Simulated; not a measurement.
K₂GaCl₆: single-point calculation

System: K₂GaCl₆ (9 atoms in the cell).
Method: DFT, r2SCAN, plane waves, PAW.

The structure is a generated one, with these elements put on the sites of a known structure type; it need not be a known phase.

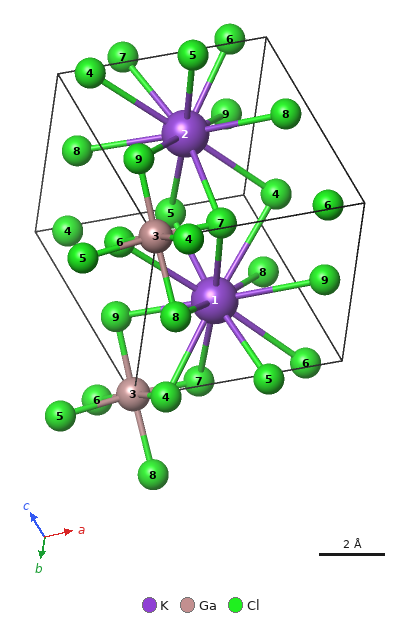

**Figure 1.** The structure as given in the input (ball-and-stick view of the cell of the calculation, set on other vectors, seen at an oblique angle; bonded neighbours outside the cell are drawn too; atoms are numbered from 1 in the order of the input).

Input file:
```yaml
crystal:
  lattice:
    - [0.03508276, 5.16802269, 5.21009108]
    - [4.85562464, 0.00412388, 5.24104997]
    - [4.8792139, 5.22257185, -0.01946639]
  atoms:
    - { symbol: K, position: [0.271439, 0.234532, 0.253888] }
    - { symbol: K, position: [0.731881, 0.759986, 0.73364] }
    - { symbol: Ga, position: [0.993047, 0.987183, 0.999011] }
    - { symbol: Cl, position: [0.73685, 0.25105, 0.243098] }
    - { symbol: Cl, position: [0.246936, 0.743485, 0.238242] }
    - { symbol: Cl, position: [0.280821, 0.733629, 0.764815] }
    - { symbol: Cl, position: [0.78852, 0.219953, 0.76925] }
    - { symbol: Cl, position: [0.222541, 0.251196, 0.779463] }
    - { symbol: Cl, position: [0.742934, 0.757893, 0.249978] }
kpoints:
  mp_grid: { grid: [3, 3, 3], shift: [0.5, 0.0, 0.0] }
magnetization:
  spin_polarized: false
scf:
  occupations: { method: fermi_dirac, width: 0.0159 }
  max_iter: 100
hamiltonian:
  pseudopotentials: { kind: paw }
  xc: r2scan
basis:
  ecutwfc: "40 Ry/bohr"
output:
  forces: true
  stress: true
  eigenvalues: true
```

Hardware: 1 CPU thread, shared host.

Launched with:
```bash
dft run input.yaml --threads 1 --pin off --max-ram 2560MiB --backend cpu --events-out ev --progress --plain --runs-dir out
```

Output:
```
Error: YAML parse error: error: line 27 column 12: unknown unit factor `Ry/bohr`
  --> <input>:27:12
   |
25 |   xc: r2scan
26 | basis:
27 |   ecutwfc: "40 Ry/bohr"
   |            ^ unknown unit factor `Ry/bohr`
28 | output:
29 |   forces: true
   |
```

What the run reported:

- outcome: refused by the program
- space group (tolerance 0.01 Å): P1 (1)

What went wrong:

The input was spoiled on purpose: a cutoff in the wrong unit (`basis.ecutwfc`). The program refused the input: “YAML parse error: error: line 27 column 12: unknown unit factor `Ry/bohr` --> <input>:27:12 | 25 | xc: r2scan 26 | basis: 27 | ecutwfc: "40 Ry/bohr" | ^ unknown unit factor `Ry/bohr` 28 | output: 29 | forces: true |”

Run time: the run behind this (9 atoms in its input) lasted 0.01 s of wall time on one thread (processor not recorded). The program was a development build.
